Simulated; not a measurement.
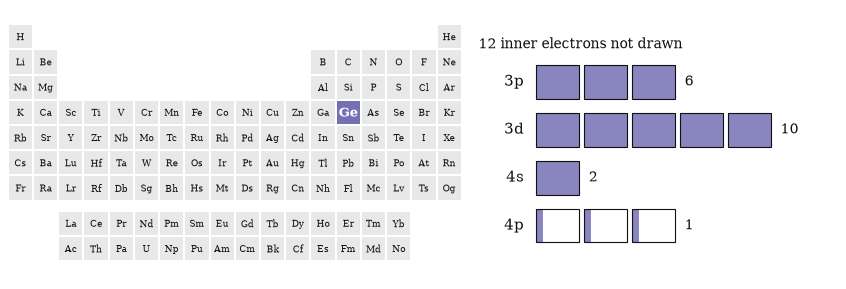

Left, the place of germanium in the periodic table; right, the outer shells as the input fills them: a box for each of the 2l + 1 orbitals, shaded by the share of the shell that is filled, with the electron count at the right.

## Run report: Ge⁺, atomic calculation

System: the Ge⁺ ion in the configuration [Ar] 3d10 4s2 4p1 (open shells shared over both j by 2j + 1). The speed of light is set to 411.108 atomic units.
Method: Dirac Kohn-Sham, PBEsol, spin-unpolarised, spherical densities, point nucleus (the in-house radial solver).

**Key numbers**

```tsv
quantity	value
outcome	converged
total energy	−2077.2750 hartree
kinetic energy	2080.6335 hartree
electron–nucleus energy	−4967.2468 hartree
Hartree energy	886.311265 hartree
exchange–correlation energy	−76.972919 hartree
radius at density 0.001 e/bohr³	3.94 bohr
SCF iterations	14
hardware	1 thread of Arm Neoverse N1, 77 GiB of memory available, shared host
```

**Notes**

The speed of light is 3 times its true value, so the relativistic shifts and splittings are not those of the real element.

**Input**
```
Z 32
configuration [Ar] 3d10 4s2 4p1
relativity Dirac
functional pbe_sol,pbe_sol
spin unpolarised
j_filling average
nucleus point
c 411.108
```

Energies in input and log are in hartree, lengths in bohr.

Launched within a batch (the task file carries these settings):
```bash
python <driver script> task.json out
```

**Output**
```
1s1/2   1   2.0000        -397.63053616
2s1/2   1   2.0000         -49.56357865
2p1/2   1   2.0000         -44.16987486
2p3/2   1   4.0000         -44.04349272
3s1/2   1   2.0000          -6.32826769
3p1/2   1   2.0000          -4.54401353
3p3/2   1   4.0000          -4.52713617
3d3/2   1   4.0000          -1.43717591
3d5/2   1   6.0000          -1.43476061
4s1/2   1   2.0000          -0.71837210
4p1/2   1   0.3333          -0.41511266
4p3/2   1   0.6667          -0.41413180
Etot -2077.274958832993
Ekin 2080.6334508822424
Encl -4967.246755220798
Eh 886.3112648029544
Exc -76.97291929739177
err 2.4337952386590628e-09
it 14
```

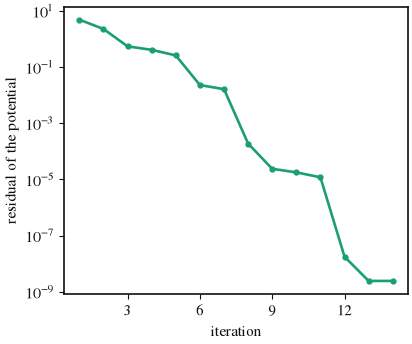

Convergence: residual of the potential against the iteration. The residual falls almost steadily, with no more than small rises or pauses. It goes from 4.8 to 2.4×10⁻⁹ in 14 steps.

**Orbitals**

```csv
orbital,occupation,energy (eV),⟨r⟩ (bohr),outer maximum (bohr)
1s,2,−10820.1,0.04779,0.0315
2s,2,−1348.7,0.2136,0.179
2p1/2,2,−1201.9,0.1849,0.142
2p3/2,4,−1198.5,0.1853,0.143
3s,2,−172.201,0.6344,0.551
3p1/2,2,−123.649,0.6507,0.546
3p3/2,4,−123.190,0.6519,0.547
3d3/2,4,−39.108,0.7314,0.502
3d5/2,6,−39.042,0.7320,0.502
4s,2,−19.548,2.056,1.74
4p1/2,0.333,−11.296,2.546,2.09
4p3/2,0.667,−11.269,2.550,2.09
```

**Slater integrals of the outer shells (hartree)**

| integral | value |
| --- | --- |
| F0(4p3/2,4p3/2) | 0.3547 |
| F2(4p3/2,4p3/2) | 0.1847 |
| F0(4p3/2,4p1/2) | 0.3550 |
| F2(4p3/2,4p1/2) | 0.1848 |
| G0(4p3/2,4p1/2) | 0.3550 |
| G2(4p3/2,4p1/2) | 0.1848 |
| F0(4p3/2,4s1/2) | 0.3896 |
| G1(4p3/2,4s1/2) | 0.2536 |
| F0(4p3/2,3d5/2) | 0.4637 |
| F2(4p3/2,3d5/2) | 0.0881 |
| G1(4p3/2,3d5/2) | 0.0325 |
| G3(4p3/2,3d5/2) | 0.0280 |
| F0(4p1/2,4p1/2) | 0.3553 |
| F2(4p1/2,4p1/2) | 0.1850 |

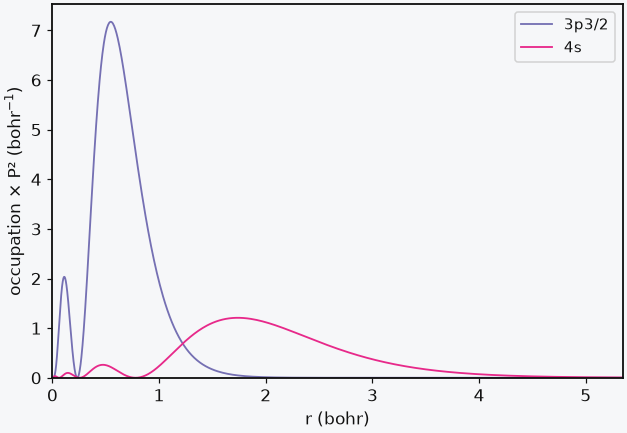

The radial probability densities P² (large components) of 3p3/2 and 4s, each times its occupation. 3p3/2: outer maximum at 0.547 bohr, ⟨r⟩ = 0.652 bohr, 1 node, eigenvalue −123.2 eV; 4s: outer maximum at 1.74 bohr, ⟨r⟩ = 2.06 bohr, 3 nodes, eigenvalue −19.5 eV.

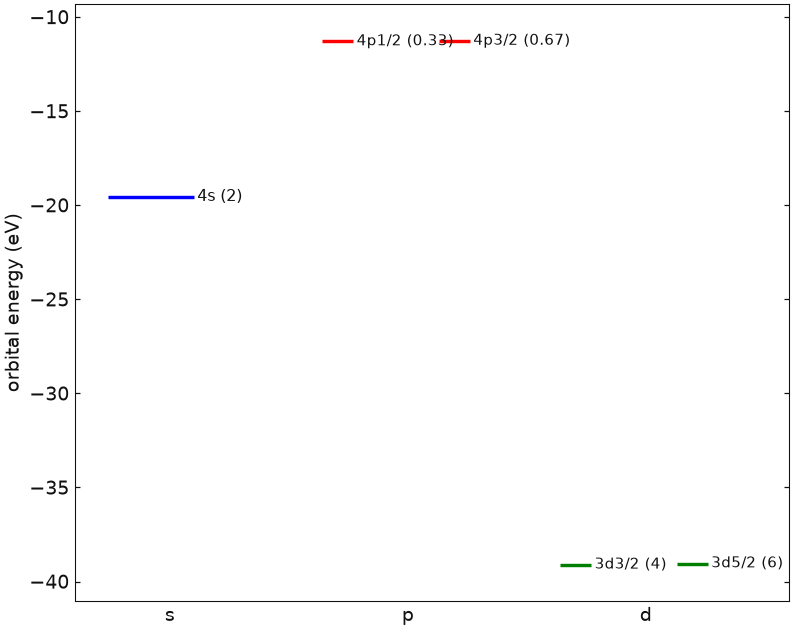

The outer levels are drawn by angular momentum (occupations in brackets, the lower j at the left of each column). The highest occupied level is 4p3/2 at −11.3 eV. The highest 3 occupied levels, from the top down, are 4p3/2 (−11.3 eV), 4p1/2 (−11.3 eV), 4s (−19.5 eV). Spin-orbit splittings: 4p 0.0267 eV, 3d 0.0657 eV.

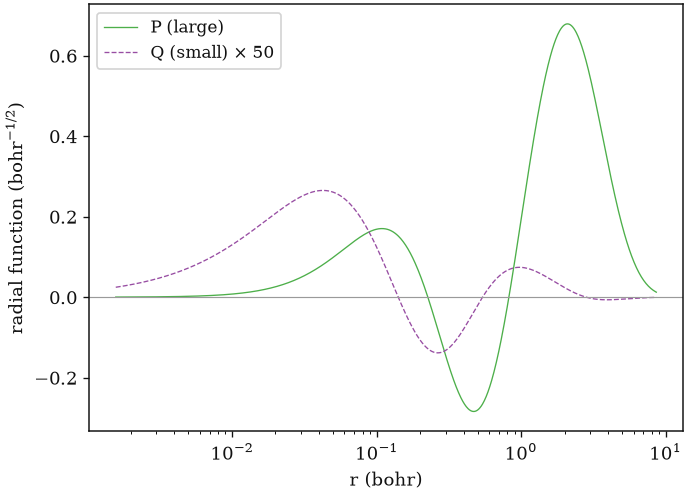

The large and small radial components of one occupied spinor. It is 4p1/2. The spinor has κ = 1: the large component has l = 1 and 2 radial nodes (r = 0.226 and 0.823 bohr), the small one has l = 0. The small component carries 0.00050 % of the norm; ⟨r⟩ = 2.55 bohr and the eigenvalue is −11.3 eV. The nodes of P give n − l − 1 and its extent picks the shell; Q has as many nodes as P for κ < 0 and one more for κ > 0.

Time and hardware: the run behind this took 0.15 s of wall time on one thread of Arm Neoverse N1. The machine was shared, so the time is rough.
